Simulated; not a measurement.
Below: the electronic bands of Si(111)-(1x1)-Bi, H3 site, H below.

Method: plane-wave DFT, PBEsol, built-in PAW. Settings: cutoff 420 eV, 12×12×1 k-mesh, smearing width 0.05 eV, surface Si(111)-(1x1)-Bi, H3 site, H below. The program's warnings: xc potential rough in thin density. The in-plane lattice is held at a typed value, so part of the relaxation answers the strain against the functional's own lattice constant. Image-potential states are missing at this level, since the potential falls off too fast in the vacuum.

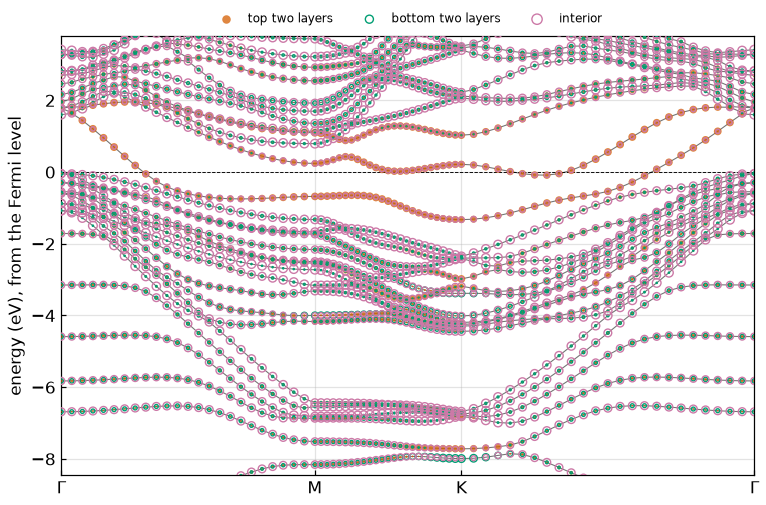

Electronic bands along the path; dots are coloured as in the legend, and their area grows with the weight.

Q: Describe the result.

Of the bands kept, 2 cross the Fermi level on this path. An even count of 56 valence electrons could fill 28 bands, but bands overlap in energy here, so the system is a metal.

Wall times in the study that this comes from, which may hold more runs than are used here (Si10BiH, 12 atoms, k-mesh 12×12×1, cutoff 420 eV), all on 4 threads of Arm Neoverse N1, shared host:

| run | level | runs | wall time |
| --- | --- | --- | --- |
| relaxation of atoms | PBEsol | 1 | 1.9 min |
| SCF, bands and DOS | PBEsol | 1 | 1.8 min |
| SCF and bands | PBE, spin-orbit | 2 | 9.4 to 11 min each |

[Hosts, paths, dates, database ids (printed as entryN), source tags and the programs' standing remarks are cut or masked in the printed files.]

[Maps of the electrostatic potential energy from the program leave out the sawtooth potential of an applied field or a dipole correction, so their vacuum need not be flat; planar profiles and work functions include it.]
